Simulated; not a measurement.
Nudged elastic band of Ta16H (part 1 of 2)

- system: Ta16H (defect cell, 17 atoms in the cell)
- method: DFT PBE, scalar-relativistic, plane waves, PAW, no spin polarisation

It belongs to a series of runs on one base structure; here: band between the two ends. Figures and captions count atoms from 1; the log counts them from 0 in places.

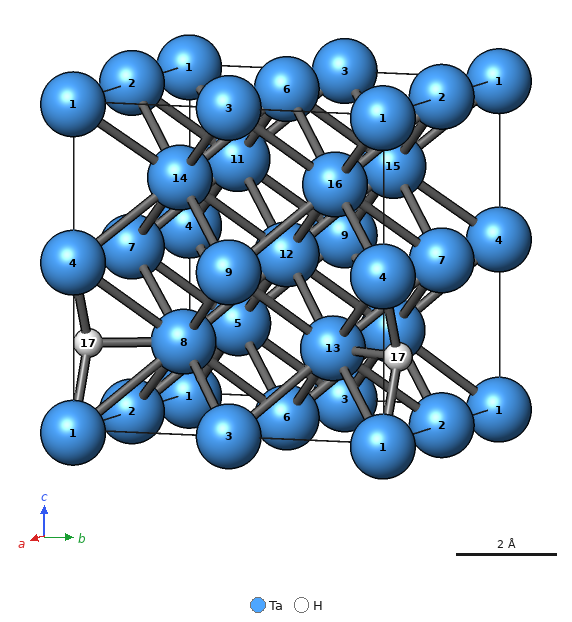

Figure 1. The starting structure (ball-and-stick view of the cell of the calculation, seen slightly off an axis; atoms are numbered from 1 in the order of the input). An atom can appear more than once, as a periodic image.

## Input file
```yaml
crystal:
  lattice:
    - [6.62, 0.0, 0.0]
    - [0.0, 6.62, 0.0]
    - [0.0, 0.0, 6.62]
  atoms:
    - { symbol: Ta, position: [0.00552846, -0.00011999, -0.00874648] }
    - { symbol: Ta, position: [0.49841423, -0.00012026, -0.00078782] }
    - { symbol: Ta, position: [-0.00068522, 0.49987974, 0.00055167] }
    - { symbol: Ta, position: [0.00553194, -0.00011997, 0.50907361] }
    - { symbol: Ta, position: [0.25191116, 0.25083192, 0.25015888] }
    - { symbol: Ta, position: [0.49920123, 0.49987692, 0.00175684] }
    - { symbol: Ta, position: [0.49841193, -0.00012012, 0.50110849] }
    - { symbol: Ta, position: [0.74479355, 0.25876894, 0.25015966] }
    - { symbol: Ta, position: [-0.00068502, 0.4998793, 0.49976887] }
    - { symbol: Ta, position: [0.25191223, 0.74892585, 0.25015874] }
    - { symbol: Ta, position: [0.25111495, 0.24829155, 0.75016316] }
    - { symbol: Ta, position: [0.49919888, 0.49987679, 0.49856181] }
    - { symbol: Ta, position: [0.74478987, 0.74098308, 0.25015959] }
    - { symbol: Ta, position: [0.75101015, 0.24948221, 0.75015904] }
    - { symbol: Ta, position: [0.25111614, 0.75146705, 0.75016327] }
    - { symbol: Ta, position: [0.7510105, 0.75027592, 0.75015948] }
    - { symbol: H, position: [0.87521773, -0.00012522, 0.25016879] }
basis:
  ecutwfc: 420.0
kpoints:
  mp_grid: { grid: [3, 3, 3] }
hamiltonian:
  xc: pbe
scf:
  occupations: { method: gaussian, width: 0.1 }
  lower_state_search: "off"
neb:
  images: 3
  f_tol: 0.05
  initial_path: idpp
  max_iterations: 80
  optimiser: lbfgs
  final_atoms:
    - { symbol: Ta, position: [0.00082217, -7.551e-05, -0.00125433] }
    - { symbol: Ta, position: [0.49893633, -7.55e-05, -0.00125596] }
    - { symbol: Ta, position: [-0.00170702, 0.49992416, -0.0004717] }
    - { symbol: Ta, position: [0.00878071, -7.463e-05, 0.50586494] }
    - { symbol: Ta, position: [0.24988102, 0.24953999, 0.25134952] }
    - { symbol: Ta, position: [0.50146799, 0.49992414, -0.00047327] }
    - { symbol: Ta, position: [0.49097435, -7.458e-05, 0.50586678] }
    - { symbol: Ta, position: [0.7498791, 0.25880052, 0.24511822] }
    - { symbol: Ta, position: [-0.00048999, 0.49992555, 0.49964415] }
    - { symbol: Ta, position: [0.24988079, 0.75031003, 0.25135074] }
    - { symbol: Ta, position: [0.2498782, 0.24835978, 0.75144442] }
    - { symbol: Ta, position: [0.50024847, 0.4999253, 0.49964341] }
    - { symbol: Ta, position: [0.74987924, 0.74104692, 0.24511663] }
    - { symbol: Ta, position: [0.74988009, 0.2508792, 0.75225265] }
    - { symbol: Ta, position: [0.24987822, 0.75148921, 0.75144501] }
    - { symbol: Ta, position: [0.74988012, 0.74896987, 0.75225245] }
    - { symbol: H, position: [0.74987628, -7.39e-05, 0.37556942] }
  order_check: true
```

Launched with:
```bash
dft run input.yaml --threads 4 --pin off --max-ram 10240MiB --backend cpu --events-out ev --progress --plain --runs-dir out
```

## Output
```
Warning: neb: disabling space-group detection — the band's intermediate images generally break the endpoint symmetry, so no spatial operation reduces the k-mesh or symmetrises the density, except that a semilocal band can use its path's symmetry ahead of convergence; time reversal is kept, so that k and −k are solved as one point where they differ and the mesh holds both, and exact exchange and, on two spinor components, a DFT+U term hold to it where the run has them: on two components no moment then forms, and a state that bears one, which a typed moment (crystal.atoms[].spin; refused beside efield: under a hybrid functional) reaches, can lie lower, under hf by electronvolts; crystal.symmetry.detect: false (a key that needs symmetry detection or time reversal refuses this as the deck is read) with time_reversal: false beside it drops time reversal too
Engine: dft, x86_64-unknown-linux-gnu
Pseudopotentials: kind: paw
Pseudopotential: Ta, paw, valence charge 13, recommended cutoff 420 eV (normal), Ta.paw
Pseudopotential: H, paw, valence charge 1, recommended cutoff 420 eV (normal), H.paw
Functional definition: PBE
  parameter kappa = 0.804
  parameter beta = 0.06672455060314922
  exchange = pbe_x(kappa = kappa, mu = beta*pi^2/3)
  correlation = pbe_c(beta = beta)
parallel-image band execution: 3 concurrent image workers
NEB image 0
Crystal: 17 atoms, lattice volume = 290.118 Å³
Basis set: ecut = 420 eV, 5695 PW (Γ), exchange–correlation on 90×90×90 points (8 copies of the dense FFT grid, shifted against one another)
Bands: 126, of which v1, the nominal top of the filled ones, is band 105 counted from 1 (104 counted from 0)
Symmetry: 1 space group operations
k-points: 14 of 27 (time reversal used)
Non-local potential: Ta, projectors of the file, l = 0: 3, l = 1: 2, l = 2: 2, l = 3: 1
Non-local potential: H, projectors of the file, l = 0: 2, l = 1: 1
PAW form: soft (Blöchl's): semilocal exchange-correlation on the pseudo side does not see the compensation charge
PAW one-centre angular grid: Ta, 590 points (default); XC on 64 Gauss nodes
PAW one-centre angular grid: H, 110 points (default); XC on 64 Gauss nodes
Initial density: superposition of atomic densities (neutral atoms: chi_scale 0, normalization atom), corrected by the library's trained network
Initial wavefunctions: pseudopotential atomic-orbital guess
Functional: x = pbe(κ = 0.804, μ = 0.2195149727645171), c = pbe(β = 0.06672455060314922)
SCF iter   1: F=—  HF=-158931.970094 eV  |F-HF|=—  |Δ(HF+E_count)|=         —  Δρ=3.09e-3  dr2=4.34e-2  ethr=1.77e-3  ⟨swp⟩=6.4  Hψ=7243  notcnv=0  defer=8
preconditioner: auto → Kerker (q_TF=auto, 2.583 Å⁻¹)  [metal: Δε(μ)=0.029 eV  Ē_g=4.278 eV  σ=0.100 eV  W_gap=0.16  n_scr=80 (ndim 8)  ℏωp=19.6 eV  f_vac=0.000  D(μ)=33.49/eV (n_scr^D=460)]
SCF iter   2: F=—  HF=-158931.962503 eV  |F-HF|=—  |Δ(HF+E_count)|=   7.59e-3  Δρ=1.63e-3  dr2=6.70e-3  ethr=2.08e-5  ⟨swp⟩=1.9  Hψ=2173  notcnv=0  defer=20
SCF iter   3: F=—  HF=-158931.962227 eV  |F-HF|=—  |Δ(HF+E_count)|=   2.76e-4  Δρ=4.62e-4  dr2=7.74e-4  ethr=3.21e-6  ⟨swp⟩=2.0  Hψ=2035  notcnv=0  defer=20
SCF iter   4: F=—  HF=-158931.962143 eV  |F-HF|=—  |Δ(HF+E_count)|=   8.40e-5  Δρ=8.65e-5  dr2=2.38e-5  ethr=3.70e-7  ⟨swp⟩=2.0  Hψ=2140  notcnv=0  defer=20
SCF iter   5: F=—  HF=-158931.961906 eV  |F-HF|=—  |Δ(HF+E_count)|=   2.37e-4  Δρ=3.33e-5  dr2=1.07e-5  ethr=1.14e-8  ⟨swp⟩=2.0  Hψ=2187  notcnv=0  defer=20
SCF iter   6: F=—  HF=-158931.961905 eV  |F-HF|=—  |Δ(HF+E_count)|=   1.06e-6  Δρ=6.47e-6  dr2=1.17e-7  ethr=5.14e-9  ⟨swp⟩=2.0  Hψ=2066  notcnv=0  defer=20
SCF iter   7: F=-158931.961905 eV  HF=-158931.961905 eV  |F-HF|=1.38e-8  |Δ(HF+E_count)|=   5.79e-9  Δρ=1.45e-6  dr2=1.62e-8  ethr=4.78e-11  ⟨swp⟩=4.0  Hψ=5343  notcnv=0
SCF 1 converged in 7 iterations: F = -158931.961905 eV  dr2 = 1.62e-8
  greatest PAW one-centre occupation: 0.999 electrons in one spin orbital (limit 2), on the Ta atom at site 10 (counted from 0), in its partial waves of l = 0
NSCF: frozen V_eff on 14 k-points
NEB image 4
SCF iter   1: F=—  HF=-158931.969960 eV  |F-HF|=—  |Δ(HF+E_count)|=         —  Δρ=3.09e-3  dr2=4.35e-2  ethr=1.77e-3  ⟨swp⟩=5.9  Hψ=7255  notcnv=0  defer=8
SCF iter   2: F=—  HF=-158931.962438 eV  |F-HF|=—  |Δ(HF+E_count)|=   7.52e-3  Δρ=1.63e-3  dr2=6.70e-3  ethr=2.08e-5  ⟨swp⟩=1.9  Hψ=2169  notcnv=0  defer=20
SCF iter   3: F=—  HF=-158931.962155 eV  |F-HF|=—  |Δ(HF+E_count)|=   2.83e-4  Δρ=4.63e-4  dr2=7.77e-4  ethr=3.21e-6  ⟨swp⟩=2.0  Hψ=2036  notcnv=0  defer=20
SCF iter   4: F=—  HF=-158931.962086 eV  |F-HF|=—  |Δ(HF+E_count)|=   6.92e-5  Δρ=8.63e-5  dr2=2.34e-5  ethr=3.72e-7  ⟨swp⟩=2.0  Hψ=2142  notcnv=0  defer=20
SCF iter   5: F=—  HF=-158931.961907 eV  |F-HF|=—  |Δ(HF+E_count)|=   1.79e-4  Δρ=3.28e-5  dr2=1.04e-5  ethr=1.12e-8  ⟨swp⟩=2.1  Hψ=2235  notcnv=0  defer=20
SCF iter   6: F=—  HF=-158931.961906 eV  |F-HF|=—  |Δ(HF+E_count)|=   1.03e-6  Δρ=6.46e-6  dr2=1.19e-7  ethr=4.98e-9  ⟨swp⟩=2.0  Hψ=2066  notcnv=0  defer=20
SCF iter   7: F=-158931.961906 eV  HF=-158931.961906 eV  |F-HF|=1.48e-8  |Δ(HF+E_count)|=   6.55e-9  Δρ=1.50e-6  dr2=1.73e-8  ethr=4.78e-11  ⟨swp⟩=4.0  Hψ=5340  notcnv=0
SCF 2 converged in 7 iterations: F = -158931.961906 eV  dr2 = 1.73e-8
NSCF: frozen V_eff on 14 k-points
NEB end point (image 0): max|allowed force component| = 2.957e-3 eV/Å (the criterion of neb.relax_end_points is 1.000e-2)
NEB end point (image 4): max|allowed force component| = 2.031e-3 eV/Å (the criterion of neb.relax_end_points is 1.000e-2)
NEB image 1
SCF iter   1: F=—  HF=-158931.814428 eV  |F-HF|=—  |Δ(HF+E_count)|=         —  Δρ=3.06e-3  dr2=3.06e-2  ethr=1.77e-3  ⟨swp⟩=6.1  Hψ=7260  notcnv=0  defer=10
preconditioner: auto → Kerker (q_TF=auto, 2.583 Å⁻¹)  [metal: Δε(μ)=0.004 eV  Ē_g=4.285 eV  σ=0.100 eV  W_gap=0.02  n_scr=80 (ndim 8)  ℏωp=19.6 eV  f_vac=0.000  D(μ)=33.09/eV (n_scr^D=460)]
SCF iter   2: F=—  HF=-158931.807506 eV  |F-HF|=—  |Δ(HF+E_count)|=   6.92e-3  Δρ=1.69e-3  dr2=7.66e-3  ethr=1.47e-5  ⟨swp⟩=2.0  Hψ=2446  notcnv=0  defer=19
SCF iter   3: F=—  HF=-158931.806941 eV  |F-HF|=—  |Δ(HF+E_count)|=   5.65e-4  Δρ=3.81e-4  dr2=7.55e-4  ethr=3.66e-6  ⟨swp⟩=2.0  Hψ=2147  notcnv=0  defer=19
SCF iter   4: F=—  HF=-158931.806846 eV  |F-HF|=—  |Δ(HF+E_count)|=   9.54e-5  Δρ=8.95e-5  dr2=2.63e-5  ethr=3.61e-7  ⟨swp⟩=2.0  Hψ=2170  notcnv=0  defer=19
SCF iter   5: F=—  HF=-158931.806639 eV  |F-HF|=—  |Δ(HF+E_count)|=   2.08e-4  Δρ=3.30e-5  dr2=9.78e-6  ethr=1.26e-8  ⟨swp⟩=2.0  Hψ=2176  notcnv=0  defer=19
SCF iter   6: F=—  HF=-158931.806638 eV  |F-HF|=—  |Δ(HF+E_count)|=   9.85e-7  Δρ=6.85e-6  dr2=1.23e-7  ethr=4.68e-9  ⟨swp⟩=2.0  Hψ=2065  notcnv=0  defer=19
SCF iter   7: F=-158931.806638 eV  HF=-158931.806638 eV  |F-HF|=9.26e-9  |Δ(HF+E_count)|=   8.32e-9  Δρ=1.61e-6  dr2=1.29e-8  ethr=4.78e-11  ⟨swp⟩=4.0  Hψ=5336  notcnv=0
SCF 3 converged in 7 iterations: F = -158931.806638 eV  dr2 = 1.29e-8
  greatest PAW one-centre occupation: 1.000 electrons in one spin orbital (limit 2), on the Ta atom at site 7 (counted from 0), in its partial waves of l = 0
[...]
NEB image 2
preconditioner: auto → Kerker (q_TF=auto, 2.583 Å⁻¹)  [metal: Δε(μ)=0.020 eV  Ē_g=4.279 eV  σ=0.100 eV  W_gap=0.11  n_scr=80 (ndim 8)  ℏωp=19.6 eV  f_vac=0.000  D(μ)=33.12/eV (n_scr^D=460)]
NEB image 3
NEB iter   1: max|band force component| = 6.145e-1 eV/Å  barrier→ = 0.2879 eV  barrier← = 0.2879 eV  Δτ_max = 0.0124 Å  (35 SCF iters)
NEB image 1
Initial density: handed on by an earlier stage of this run
Initial wavefunctions: those handed on with the density
preconditioner: auto → Kerker (q_TF=auto, 2.583 Å⁻¹)  [metal: Δε(μ)=0.008 eV  Ē_g=4.288 eV  σ=0.100 eV  W_gap=0.04  n_scr=80 (ndim 8)  ℏωp=19.6 eV  f_vac=0.000  D(μ)=33.15/eV (n_scr^D=460)]
NEB image 2
preconditioner: auto → Kerker (q_TF=auto, 2.583 Å⁻¹)  [metal: Δε(μ)=0.009 eV  Ē_g=4.296 eV  σ=0.100 eV  W_gap=0.05  n_scr=80 (ndim 8)  ℏωp=19.6 eV  f_vac=0.000  D(μ)=33.13/eV (n_scr^D=460)]
NEB image 3
NEB iter   2: max|band force component| = 4.961e-1 eV/Å  barrier→ = 0.2648 eV  barrier← = 0.2648 eV  CI = image 2  Δτ_max = 0.0100 Å  (18 SCF iters)
[... from here on the SCF iterations and repeated set-up lines of each step are left out, up to the last step ...]
NEB image 1
NEB image 2
NEB image 3
NEB iter   3: max|band force component| = 4.315e-1 eV/Å  barrier→ = 0.2489 eV  barrier← = 0.2489 eV  CI = image 2  Δτ_max = 0.0829 Å  (18 SCF iters)
NEB image 1
NEB image 2
NEB image 3
NEB iter   4: max|band force component| = 2.725e-1 eV/Å  barrier→ = 0.2047 eV  barrier← = 0.2047 eV  CI = image 2  Δτ_max = 0.0209 Å  (22 SCF iters)
NEB image 1
NEB image 2
NEB image 3
NEB iter   5: max|band force component| = 1.685e-1 eV/Å  barrier→ = 0.1984 eV  barrier← = 0.1984 eV  CI = image 2  Δτ_max = 0.0121 Å  (18 SCF iters)
NEB image 1
NEB image 2
NEB image 3
NEB iter   6: max|band force component| = 9.407e-2 eV/Å  barrier→ = 0.1952 eV  barrier← = 0.1952 eV  CI = image 2  Δτ_max = 0.0321 Å  (18 SCF iters)
NEB image 1
preconditioner: auto → Kerker (q_TF=auto, 2.583 Å⁻¹)  [metal: Δε(μ)=0.005 eV  Ē_g=4.293 eV  σ=0.100 eV  W_gap=0.03  n_scr=80 (ndim 8)  ℏωp=19.6 eV  f_vac=0.000  D(μ)=33.07/eV (n_scr^D=460)]
  greatest PAW one-centre occupation: 0.999 electrons in one spin orbital (limit 2), on the Ta atom at site 5 (counted from 0), in its partial waves of l = 0
NEB image 2
preconditioner: auto → Kerker (q_TF=auto, 2.583 Å⁻¹)  [metal: Δε(μ)=0.016 eV  Ē_g=4.297 eV  σ=0.100 eV  W_gap=0.09  n_scr=80 (ndim 8)  ℏωp=19.6 eV  f_vac=0.000  D(μ)=32.87/eV (n_scr^D=460)]
NEB image 3
NEB image 1
NSCF: frozen V_eff on 14 k-points
NEB image 3
NSCF: frozen V_eff on 14 k-points
NEB image 2
NSCF: frozen V_eff on 14 k-points
the band table was solved once a step of the walk had ended and its energy, with any forces and stress, was formed, with the checks that follow a solve (7029 applications of the Hamiltonian). They found nothing against the state; the energy, forces and stress were not computed again (output.eigenvalues in the input reference)
NEB image 2, as the band closes
preconditioner: auto → Kerker (q_TF=auto, 2.583 Å⁻¹)  [metal: Δε(μ)=0.015 eV  Ē_g=4.297 eV  σ=0.100 eV  W_gap=0.09  n_scr=80 (ndim 8)  ℏωp=19.6 eV  f_vac=0.000  D(μ)=32.86/eV (n_scr^D=460)]
NEB point 1 about image 2
preconditioner: auto → Kerker (q_TF=auto, 2.583 Å⁻¹)  [metal: Δε(μ)=0.015 eV  Ē_g=4.297 eV  σ=0.100 eV  W_gap=0.08  n_scr=80 (ndim 8)  ℏωp=19.6 eV  f_vac=0.000  D(μ)=32.87/eV (n_scr^D=460)]
NEB point 2 about image 2
NEB point 3 about image 2
preconditioner: auto → Kerker (q_TF=auto, 2.583 Å⁻¹)  [metal: Δε(μ)=0.006 eV  Ē_g=4.294 eV  σ=0.100 eV  W_gap=0.04  n_scr=80 (ndim 8)  ℏωp=19.6 eV  f_vac=0.000  D(μ)=32.37/eV (n_scr^D=460)]
NEB point 4 about image 2
preconditioner: auto → Kerker (q_TF=auto, 2.583 Å⁻¹)  [metal: Δε(μ)=0.008 eV  Ē_g=4.297 eV  σ=0.100 eV  W_gap=0.04  n_scr=80 (ndim 8)  ℏωp=19.6 eV  f_vac=0.000  D(μ)=32.43/eV (n_scr^D=460)]
NEB point 5 about image 2
preconditioner: auto → Kerker (q_TF=auto, 2.583 Å⁻¹)  [metal: Δε(μ)=0.009 eV  Ē_g=4.298 eV  σ=0.100 eV  W_gap=0.05  n_scr=80 (ndim 8)  ℏωp=19.6 eV  f_vac=0.000  D(μ)=31.92/eV (n_scr^D=460)]
NEB point 6 about image 2
preconditioner: auto → Kerker (q_TF=auto, 2.583 Å⁻¹)  [metal: Δε(μ)=0.010 eV  Ē_g=4.297 eV  σ=0.100 eV  W_gap=0.06  n_scr=80 (ndim 8)  ℏωp=19.6 eV  f_vac=0.000  D(μ)=33.20/eV (n_scr^D=460)]
NEB point 7 about image 2
preconditioner: auto → Kerker (q_TF=auto, 2.583 Å⁻¹)  [metal: Δε(μ)=0.016 eV  Ē_g=4.306 eV  σ=0.100 eV  W_gap=0.09  n_scr=80 (ndim 8)  ℏωp=19.6 eV  f_vac=0.000  D(μ)=32.94/eV (n_scr^D=460)]
NEB point 8 about image 2
preconditioner: auto → Kerker (q_TF=auto, 2.583 Å⁻¹)  [metal: Δε(μ)=0.002 eV  Ē_g=4.293 eV  σ=0.100 eV  W_gap=0.01  n_scr=80 (ndim 8)  ℏωp=19.6 eV  f_vac=0.000  D(μ)=33.17/eV (n_scr^D=460)]
  greatest PAW one-centre occupation: 1.000 electrons in one spin orbital (limit 2), on the Ta atom at site 14 (counted from 0), in its partial waves of l = 0
NEB point 9 about image 2
preconditioner: auto → Kerker (q_TF=auto, 2.583 Å⁻¹)  [metal: Δε(μ)=0.013 eV  Ē_g=4.302 eV  σ=0.100 eV  W_gap=0.07  n_scr=80 (ndim 8)  ℏωp=19.6 eV  f_vac=0.000  D(μ)=32.29/eV (n_scr^D=460)]
NEB point 10 about image 2
preconditioner: auto → Kerker (q_TF=auto, 2.583 Å⁻¹)  [metal: Δε(μ)=0.003 eV  Ē_g=4.298 eV  σ=0.100 eV  W_gap=0.02  n_scr=80 (ndim 8)  ℏωp=19.6 eV  f_vac=0.000  D(μ)=33.98/eV (n_scr^D=460)]
NEB point 11 about image 2
preconditioner: auto → Kerker (q_TF=auto, 2.583 Å⁻¹)  [metal: Δε(μ)=0.005 eV  Ē_g=4.299 eV  σ=0.100 eV  W_gap=0.03  n_scr=80 (ndim 8)  ℏωp=19.6 eV  f_vac=0.000  D(μ)=32.63/eV (n_scr^D=460)]
NEB point 12 about image 2
preconditioner: auto → Kerker (q_TF=auto, 2.583 Å⁻¹)  [metal: Δε(μ)=0.010 eV  Ē_g=4.293 eV  σ=0.100 eV  W_gap=0.06  n_scr=80 (ndim 8)  ℏωp=19.6 eV  f_vac=0.000  D(μ)=32.72/eV (n_scr^D=460)]
NEB point 13 about image 2
preconditioner: auto → Kerker (q_TF=auto, 2.583 Å⁻¹)  [metal: Δε(μ)=0.019 eV  Ē_g=4.294 eV  σ=0.100 eV  W_gap=0.11  n_scr=80 (ndim 8)  ℏωp=19.6 eV  f_vac=0.000  D(μ)=32.60/eV (n_scr^D=460)]
NEB point 14 about image 2
preconditioner: auto → Kerker (q_TF=auto, 2.583 Å⁻¹)  [metal: Δε(μ)=0.009 eV  Ē_g=4.297 eV  σ=0.100 eV  W_gap=0.05  n_scr=80 (ndim 8)  ℏωp=19.6 eV  f_vac=0.000  D(μ)=32.40/eV (n_scr^D=460)]
NEB point 15 about image 2
preconditioner: auto → Kerker (q_TF=auto, 2.583 Å⁻¹)  [metal: Δε(μ)=0.003 eV  Ē_g=4.285 eV  σ=0.100 eV  W_gap=0.02  n_scr=80 (ndim 8)  ℏωp=19.6 eV  f_vac=0.000  D(μ)=33.36/eV (n_scr^D=460)]
NEB point 16 about image 2
preconditioner: auto → Kerker (q_TF=auto, 2.583 Å⁻¹)  [metal: Δε(μ)=0.011 eV  Ē_g=4.294 eV  σ=0.100 eV  W_gap=0.06  n_scr=80 (ndim 8)  ℏωp=19.6 eV  f_vac=0.000  D(μ)=33.61/eV (n_scr^D=460)]
NEB point 17 about image 2
preconditioner: auto → Kerker (q_TF=auto, 2.583 Å⁻¹)  [metal: Δε(μ)=0.006 eV  Ē_g=4.294 eV  σ=0.100 eV  W_gap=0.03  n_scr=80 (ndim 8)  ℏωp=19.6 eV  f_vac=0.000  D(μ)=32.54/eV (n_scr^D=460)]
NEB point 18 about image 2
preconditioner: auto → Kerker (q_TF=auto, 2.583 Å⁻¹)  [metal: Δε(μ)=0.025 eV  Ē_g=4.302 eV  σ=0.100 eV  W_gap=0.14  n_scr=80 (ndim 8)  ℏωp=19.6 eV  f_vac=0.000  D(μ)=32.42/eV (n_scr^D=460)]
  greatest PAW one-centre occupation: 1.000 electrons in one spin orbital (limit 2), on the Ta atom at site 10 (counted from 0), in its partial waves of l = 0
NEB point 19 about image 2
preconditioner: auto → Kerker (q_TF=auto, 2.583 Å⁻¹)  [metal: Δε(μ)=0.005 eV  Ē_g=4.293 eV  σ=0.100 eV  W_gap=0.03  n_scr=80 (ndim 8)  ℏωp=19.6 eV  f_vac=0.000  D(μ)=32.31/eV (n_scr^D=460)]
NEB point 20 about image 2
preconditioner: auto → Kerker (q_TF=auto, 2.583 Å⁻¹)  [metal: Δε(μ)=0.001 eV  Ē_g=4.291 eV  σ=0.100 eV  W_gap=0.01  n_scr=80 (ndim 8)  ℏωp=19.6 eV  f_vac=0.000  D(μ)=32.30/eV (n_scr^D=460)]
NEB point between images 0 and 1
preconditioner: auto → Kerker (q_TF=auto, 2.583 Å⁻¹)  [metal: Δε(μ)=0.006 eV  Ē_g=4.288 eV  σ=0.100 eV  W_gap=0.03  n_scr=80 (ndim 8)  ℏωp=19.6 eV  f_vac=0.000  D(μ)=33.30/eV (n_scr^D=460)]
NEB point between images 1 and 2
preconditioner: auto → Kerker (q_TF=auto, 2.583 Å⁻¹)  [metal: Δε(μ)=0.012 eV  Ē_g=4.297 eV  σ=0.100 eV  W_gap=0.07  n_scr=80 (ndim 8)  ℏωp=19.6 eV  f_vac=0.000  D(μ)=32.91/eV (n_scr^D=460)]
NEB point between images 2 and 3
preconditioner: auto → Kerker (q_TF=auto, 2.583 Å⁻¹)  [metal: Δε(μ)=0.005 eV  Ē_g=4.294 eV  σ=0.100 eV  W_gap=0.03  n_scr=80 (ndim 8)  ℏωp=19.6 eV  f_vac=0.000  D(μ)=32.89/eV (n_scr^D=460)]
NEB point between images 3 and 4
NEB iter   7: max|band force component| = 4.169e-2 eV/Å  barrier→ = 0.1928 eV  barrier← = 0.1928 eV  CI = image 2  CI's point: of a kind that is not told: the force calls were inconclusive, a negative curvature could not be distinguished from the path's own, the only one lies far off the path, or fixed occupations may fill a level only in part  Δτ_max = 0.0000 Å  (220 SCF iters)
```

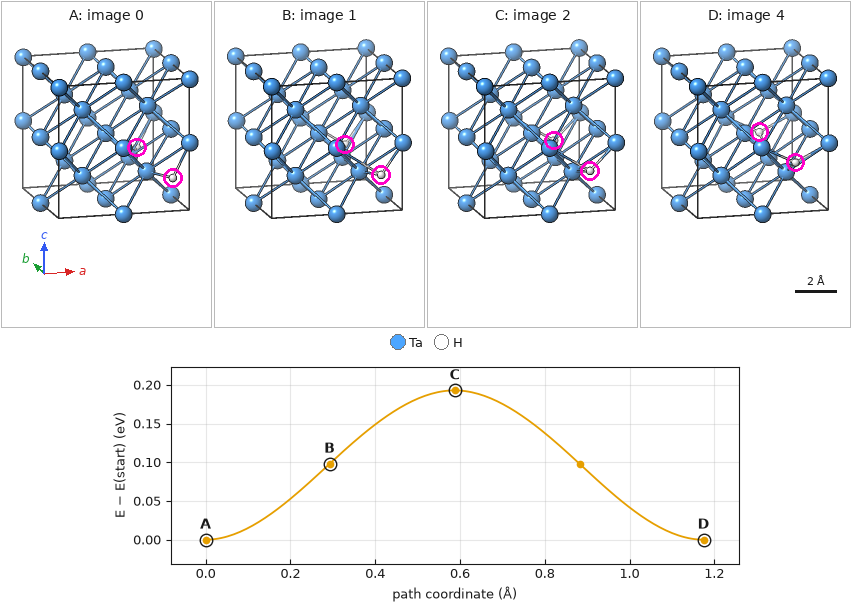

Figure 2. Images of the last band (counted from 0; ball-and-stick, simulation cell, seen slightly off an axis), with the moving atom and its periodic copies ringed, above the energy along the path; the line is a cubic interpolation that uses the forces. The highest image is number 2, 0.193 eV above the start and 0.193 eV above the end (the climbing image); start and end have the same energy. The path is 1.17 Å long, and H17 moves most (1.17 Å). The band converged in 7 iterations.

```
Free energy (F): -158931.769066 eV
Harris-Foulkes:  -158931.769066 eV  (|F-HF|=5.27e-9)
Internal energy: -158931.604755 eV  (E = F + TS)
E sigma→0 (E₀):  -158931.686911 eV
Entropy (-TS):   -0.164311 eV (-9.665 meV/atom)
Fermi energy:    18.513648 eV
--- Per-component energies (eV) ---
  E_band       = -1661.029350
  E_kinetic    = 5876.672073
  E_local      = -8803.705090  (includes V_loc(G=0)·N_el)
  E_nonlocal   = 240.103874
  E_hartree    = 3058.257942
  E_xc         = -3507.165201
  E_vxc        = -3280.196406  (∫ρ·V_xc dr)
  E_paw        = -134348.168407  (= ΣΔE_a)
  E_vpaw       = -1810.420632  (= ΣTr[D̂ρ^β])
  E_aug_tail   = 0.000878  (compensation charges beyond the density's cutoff)
  E_ewald      = -21447.600825
  E_smearing   = -0.164311  (= −TS)
  E_closure    = 0.000000  (closes the sum)
  Σ components = -158931.769066   (vs F -158931.769066, Δ=0.00e0)
```

The PBE path search behind this (17 atoms in its input) took 6.1 min on 4 threads of AMD EPYC 9R14 (Zen 4), with a peak memory of 2.3 GiB. The host was shared, so the time is rough. The program was a development build.
